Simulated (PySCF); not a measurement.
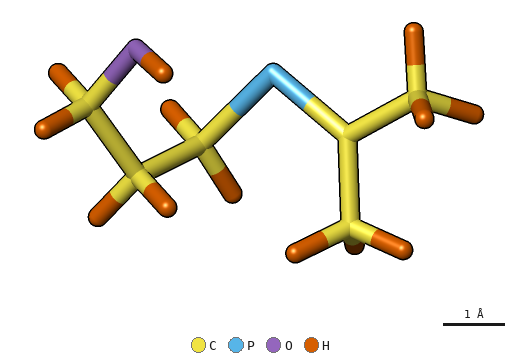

C6H13OP, before the relaxation. The picture is a stick view, seen at a tilt.

The start comes from GFN2-xTB. Its atoms were then displaced at random by about 0.01 Å.

Level of theory: PySCF 2.14.0, density-fitted response routines, PBE0-D3(BJ)/def2-SVP geometry optimisation, gas phase.

```xyz
21

C    -2.7106    0.2089    1.3316
C    -1.6025   -0.0884    0.3981
C    -1.7850    0.4215   -1.0114
P    -0.2804   -0.9726    1.0283
C     0.8221   -1.1719   -0.4606
C     1.8051   -0.0039   -0.6140
C     2.7327    0.0984    0.6075
O     2.0123    0.2786    1.7935
H    -2.5560   -0.1804    2.3348
H    -3.6681   -0.1739    0.9463
H    -2.8688    1.3115    1.4345
H    -0.9158    1.0354   -1.3175
H    -2.6959    1.0373   -1.0870
H    -1.8713   -0.4017   -1.7009
H     1.3854   -2.0986   -0.2885
H     0.2306   -1.2756   -1.3495
H     1.2679    0.9443   -0.7352
H     2.4137   -0.1565   -1.4965
H     3.2775   -0.8383    0.7424
H     3.4164    0.9281    0.4726
H     1.5195    1.1200    1.7587
```

Predict the outcome.

Answer. The largest move after the best rigid fit is that of H19, 0.30 Å. Largest moves by element: H 0.30 Å, O 0.27 Å, P 0.13 Å, C 0.11 Å. Some distances before and after: C5–H16 1.073 → 1.102 Å, C3–H14 1.077 → 1.104 Å, C7–H20 1.084 → 1.109 Å, C2–P4 1.711 → 1.687 Å. Among the angles between lasting bonds that change: H19–C7–H20 110.9° → 106.5°, P4–C5–C6 112.2° → 115.2°, H15–C5–H16 109.3° → 106.3°. Over 8 geometry steps the energy falls by 4.21 kcal/mol.

The structure at the end:

```xyz
21

C    -2.8072    0.2406    1.2971
C    -1.6478   -0.0895    0.4030
C    -1.7494    0.4219   -1.0074
P    -0.4011   -1.0166    1.0606
C     0.8092   -1.1762   -0.3573
C     1.7527    0.0145   -0.5466
C     2.8013    0.1475    0.5456
O     2.2690    0.2040    1.8407
H    -2.6938   -0.1870    2.3044
H    -3.7514   -0.1365    0.8651
H    -2.9251    1.3346    1.3976
H    -0.8397    0.9465   -1.3359
H    -2.5968    1.1141   -1.1257
H    -1.9042   -0.4088   -1.7179
H     1.4076   -2.0813   -0.1565
H     0.2517   -1.3732   -1.2872
H     1.1712    0.9531   -0.6046
H     2.2781   -0.0713   -1.5141
H     3.4613   -0.7360    0.5298
H     3.4440    1.0248    0.3262
H     1.5992    0.8970    1.8702
```

After the run, drawn alike:

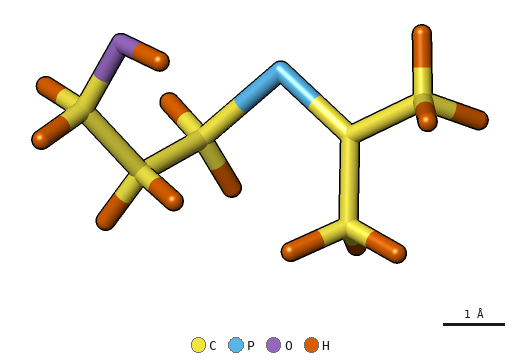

Timing: the PBE0-D3(BJ)/def2-SVP geometry optimisation behind this (21 atoms in its input) took 2.2 min (wall time) on one thread of Intel Xeon Platinum 8375C, with a peak memory of 0.75 GiB. The host was shared with other jobs.
